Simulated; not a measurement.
# PtS₂ and PtTe₂ side by side

PtS₂ and PtTe₂ in single layers of one structure, both from a PBEsol calculation by the program. They differ in one element alone, S and Te, which stand in one column of the periodic table. Each panel has its zero at its own valence-band top.

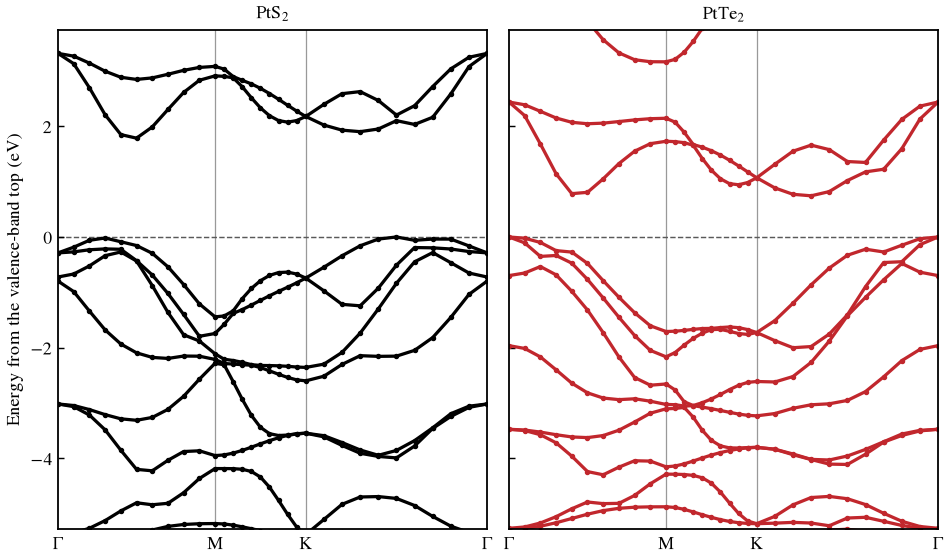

```
compound  a (Å)  gap on the path (eV)      kind                                     valence top                               conduction bottom
    PtS₂   3.54                  1.79  indirect  between K and Γ (about 50 % of the way from K)  between M and Γ (about 50 % of the way from M)
   PtTe₂   3.97                  0.74  indirect                                               Γ  between K and Γ (about 30 % of the way from K)
```

From PtS₂ to PtTe₂ the gap falls, from 1.79 to 0.74 eV. Both gaps are indirect on this path. Spin–orbit coupling is left out, which matters most for the heaviest of them.

Wall times of the underlying runs (SCF and bands, PBEsol, 3 atoms, cutoff 420 eV), on shared hosts:

| formula | k-mesh | hardware | wall time |
| --- | --- | --- | --- |
| PtS2 | 12×12×1 | 4 threads of Arm Neoverse V1 | 9.9 s |
| Te2Pt | 6×6×1 | 8 threads of Arm Neoverse V2 | 4.9 s |
